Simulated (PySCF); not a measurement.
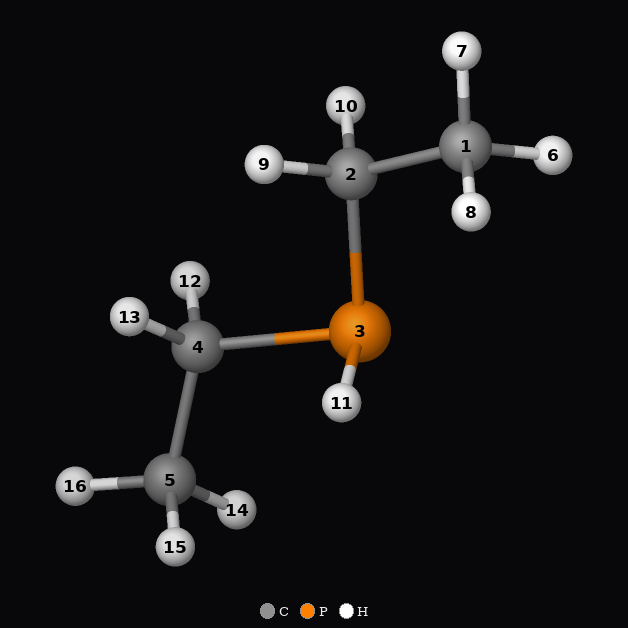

Numbered structure. Computed geometry: PBE0-D3(BJ)/def2-TZVP optimisation. No frequency run is at hand to confirm it as a minimum.

Give these bond angles: C2–P3–C4, C2–P3–H11, C1–C2–P3, P3–C2–H10, P3–C2–H9, C1–C2–H10, C1–C2–H9, C2–C1–H6, C2–C1–H8, C2–C1–H7.

| angle | degrees |
| --- | --- |
| C2–P3–C4 | 100.6 |
| C2–P3–H11 | 96.9 |
| C1–C2–P3 | 112.0 |
| P3–C2–H10 | 106.4 |
| P3–C2–H9 | 110.4 |
| C1–C2–H10 | 110.1 |
| C1–C2–H9 | 110.8 |
| C2–C1–H6 | 111.2 |
| C2–C1–H8 | 111.1 |
| C2–C1–H7 | 111.2 |

The PBE0-D3(BJ)/def2-TZVP geometry optimisation behind this (16 atoms in its input) took 2.7 min of wall time on one thread of Arm Neoverse V1, with a peak memory of 1.1 GiB. The host was shared with other jobs, which can slow a run.
